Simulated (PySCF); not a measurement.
**C4H6, SMILES `C1[CH]2C[CH]12`: what the electrons do**

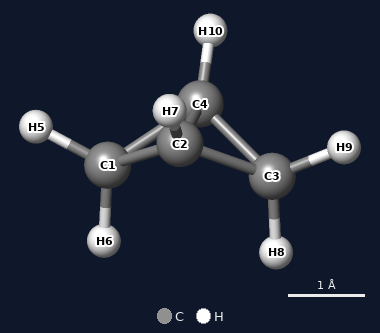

The molecule, with its atoms numbered as below. No frequency check shows the geometry to be a minimum.

Geometry (Å), atoms numbered from 1:

```
C1       1.1126    0.0001   -0.3235
C2      -0.0001    0.7405    0.3476
C3      -1.1126   -0.0001   -0.3235
C4       0.0001   -0.7405    0.3476
H5       2.0830    0.0004    0.1574
H6       1.1644   -0.0003   -1.4070
H7      -0.0006    1.4942    1.1048
H8      -1.1644    0.0003   -1.4070
H9      -2.0830   -0.0004    0.1574
H10      0.0006   -1.4942    1.1048
```

## 1. In an electric field

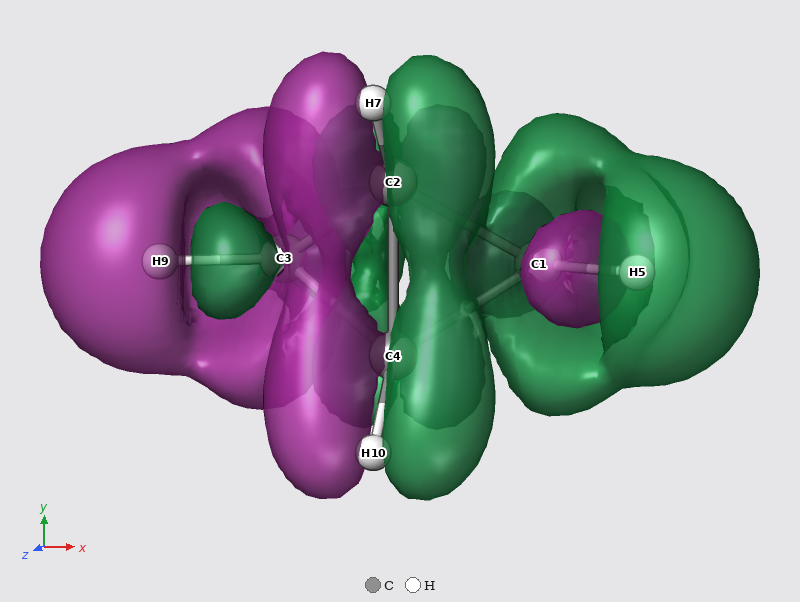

Change of the electron density in a uniform field of 0.26 V/Å, surfaces at ±0.0015 e/Å³ (green: gain, purple: loss).

Computed with PySCF, HF/def2-SVPD, geometry: GFN2-xTB.

**Along which Cartesian direction does the field point?**

Along −x: electrons gather on the +x side, against the field.

**How large is the response?**

The induced dipole is 0.58 D (along the field); α along this axis, from the fields in both directions, is 46 bohr³ (6.8 Å³).

**Which atoms gain and lose the most charge?**

Electrons gather most on H5 (Hirshfeld charge changes by −0.011 e) and leave H9 most (+0.011 e); 0.058 electrons are displaced in all.

## 2. Removing or adding an electron

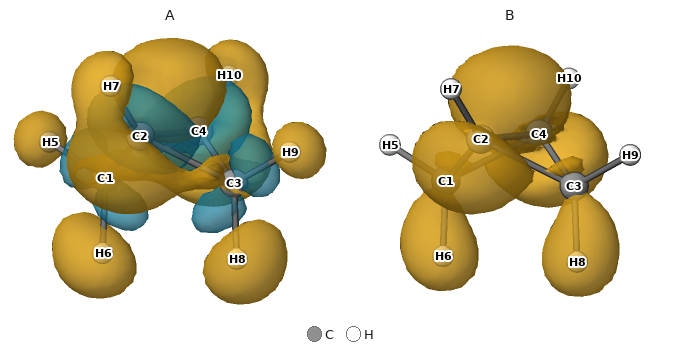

The Fukui function f⁻ from two separate SCF calculations and the density of the HOMO, at ±0.03 e/Å³ (yellow positive, teal negative).

**Which panel is which, and how good is the frozen-orbital picture?**

A is f⁻ (it has negative regions), B the HOMO density. The HOMO lies on C2 and C4 (30 % each), C1 and C3 (10 % each) and H6 and H8 (6 % each); f⁻ (Hirshfeld-condensed) is largest on C2 and C4 (0.20 each); the vertical ionisation energy is 8.39 eV. Relaxation shifts 23 % of the electron between atoms. The orbital energy is −9.90 eV.

## 3. Localised orbitals

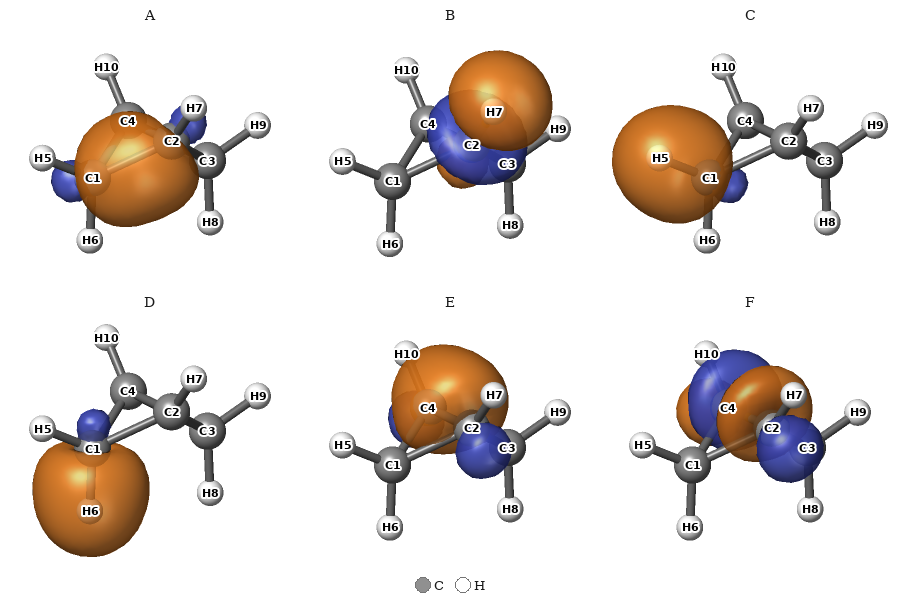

Intrinsic bond orbitals (IBO), occupied and valence-virtual; each surface holds about 80 % of the orbital's density. Energies are diagonal elements of the Fock matrix.

Level of theory: PBE0/def2-SVP (PySCF), at a geometry from GFN2-xTB.

**Name the orbitals, with their atomic make-up and energies.**

By panel:
- A: σ bond C2–C1 (C2 50 %, C1 49 %; −13.7 eV)
- B: σ* orbital H7–C2 (H7 58 %, C2 41 %; 11.1 eV)
- C: σ bond C1–H5 (C1 57 %, H5 42 %; −13.6 eV)
- D: σ bond C1–H6 (C1 57 %, H6 42 %; −13.5 eV)
- E: σ bond C4–C2 (C4 48 %, C2 48 %; −13.1 eV)
- F: σ* orbital C2–C4 (C2 49 %, C4 49 %; 8.7 eV)

## 4. Stretching a bond

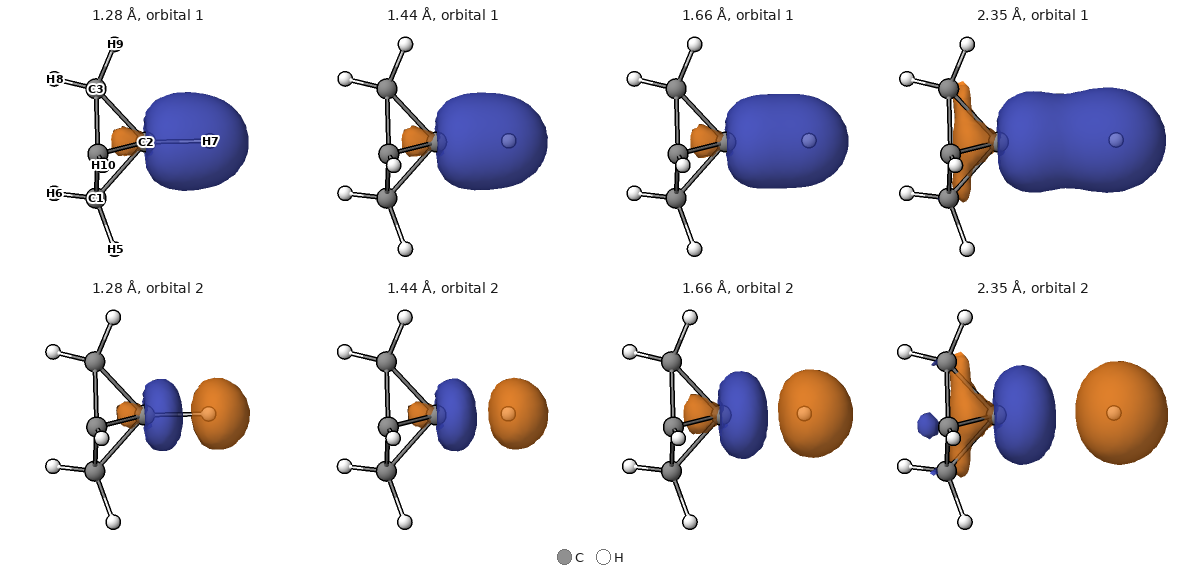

Rigid stretch of the C2–H7 bond. The two CASSCF(2,2) natural orbitals nearest half filling (orbital 1 the more occupied).

PySCF calculation, def2-SVP basis, gas phase; geometry: GFN2-xTB.

**How do the occupations change along the stretch?**

1.28 Å: 1.97 and 0.03; 1.44 Å: 1.95 and 0.05; 1.66 Å: 1.91 and 0.09; 2.35 Å: 1.61 and 0.39. At the longest distance computed (3.00 Å) they are 1.28 and 0.72, and the effective number of unpaired electrons is 1.7.

**Where does the UHF solution part from RHF?**

Between 1.66 Å (⟨S²⟩ = 0, the two coincide) and 1.93 Å (⟨S²⟩ = 0.58); at 3.00 Å ⟨S²⟩ is 0.99 and UHF lies 3.5 eV below RHF.

**How much energy does the stretch cost?**

By CASSCF, 4.7 eV from the lowest point of the scan (1.07 Å) to 3.00 Å; RHF gives 7.8 eV from its own lowest point. The fragments aren't relaxed and dynamic correlation is missing, so this isn't a bond dissociation energy.

Cost: 4 timed runs behind this (inputs of 10 atoms) needed 2.9 s to 3.8 min of wall time each, on one thread of Arm Neoverse V1. The hosts were shared with other jobs, which can slow a run.
